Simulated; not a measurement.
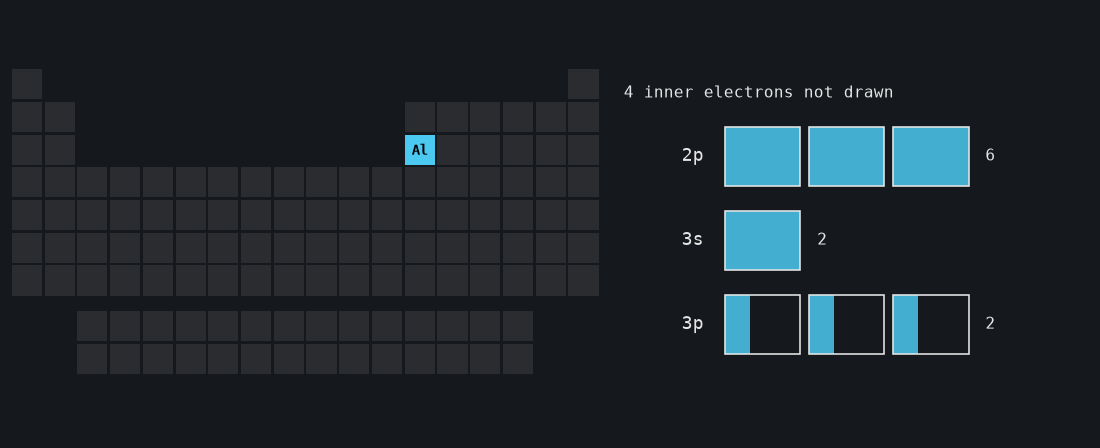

**Figure 1.** Left, the place of aluminium in the periodic table; right, the outer shells as the input fills them: a box for each of the 2l + 1 orbitals, shaded by the share of the shell that is filled, with the electron count at the right.

# Atomic calculation for Al⁻

Al⁻, configuration [Ne] 3s2 3p2. Level asked for: scalar-relativistic Kohn-Sham, LDA (Slater exchange, Perdew-Wang correlation), spin-polarised, spherical densities, point nucleus (a radial solver).

## What the run reported

```tsv
quantity	value
outcome	not converged
total energy	−241.789035 hartree
kinetic energy	242.181762 hartree
electron–nucleus energy	−582.658045 hartree
Hartree energy	116.357941 hartree
exchange–correlation energy	−17.670694 hartree
SCF iterations	170
hardware	1 CPU thread, shared host
wall time	1.4 s
```

## What went wrong

The run did not meet its convergence test in 170 iterations, so its last values are not results.

## Input file
```
Z 13
configuration [Ne] 3s2 3p2
relativity scalar-relativistic
functional lda,pw
spin polarised
nucleus point
c 137.035999084
```

Energies in input and log are in hartree, lengths in bohr.

## Output
```
1s      1   1.0000         -55.13709509
2s      1   1.0000          -3.80741087
2p      1   3.0000          -2.41914188
3s      1   1.0000          -0.16738333
3p      1   2.0000           0.00538726
1s      2   1.0000         -55.13461947
2s      2   1.0000          -3.80435605
2p      2   3.0000          -2.41523648
3s      2   1.0000          -0.13830343
3p      2   0.0000          -0.05061218
Etot -241.78903531860277
Ekin 242.1817620955894
Encl -582.6580448905889
Eh 116.35794103820373
Exc -17.670693561806996
err 0.11491387301992981
it 170
```
